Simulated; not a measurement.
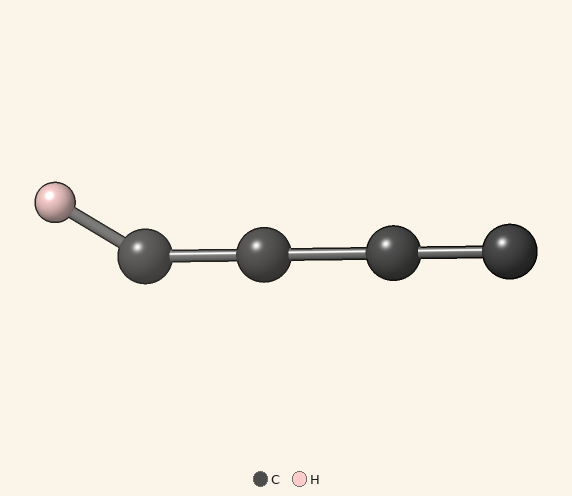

The structure as it stands in the input.

Input:

```yaml
crystal:
  periodic: [false, false, false]
  atoms:
    - {symbol: C, position_ang: [0.566525, -2.022422, 1.381055]}
    - {symbol: C, position_ang: [0.285169, -1.018771, 0.695850]}
    - {symbol: C, position_ang: [-0.021011, 0.074911, -0.050918]}
    - {symbol: C, position_ang: [-0.296048, 1.056115, -0.721039]}
    - {symbol: H, position_ang: [1.066199, -2.382114, 2.243927]}
basis:
  gaussian: {orbitals: def2-SVPD}
total_charge: -1
hamiltonian: {xc: pbe, dispersion: d4}
relax: {f_tol: 0.03, max_steps: 250}
```

It was started with:

```sh
dft run in.yaml --threads 2 --pin off --events-out ev --progress --plain --max-ram 4352MiB
```

Result (its end):

```
mean field -4152.19596345 eV, -152.5903871973 hartree, gradient 1.2e-5 eV, S^2 0.000000; 1 other end points of the search recorded, 0 dependent functions left out
the calculation of the forces begins
reference -4152.19599926 eV, -152.5903885134 hartree; 13, 13 occupied and 75, 75 virtual orbitals, 740 factors
Total energy: -4152.29473393 eV, -152.5940169456 hartree
Atom 0 at     0.682641    -1.852608     1.518475 Å, force    -0.000064     0.001103    -0.000368 eV/Å
Atom 1 at     0.343589    -0.923787     0.762305 Å, force    -0.001235     0.005259    -0.003218 eV/Å
Atom 2 at    -0.028573     0.094702    -0.067456 Å, force     0.001952    -0.005521     0.004385 eV/Å
Atom 3 at    -0.374057     1.042719    -0.838374 Å, force    -0.000026    -0.000878     0.000185 eV/Å
Atom 4 at     0.977235    -2.653307     2.173926 Å, force    -0.000628     0.000036    -0.000984 eV/Å
Dipole moment:     0.327979    -0.897192     0.731160 e Å
```

Cost: the run behind this (5 atoms in its input) needed 5.5 s (wall time) on 2 threads of Arm Neoverse V2. The host was shared with other jobs. The program was a development build.
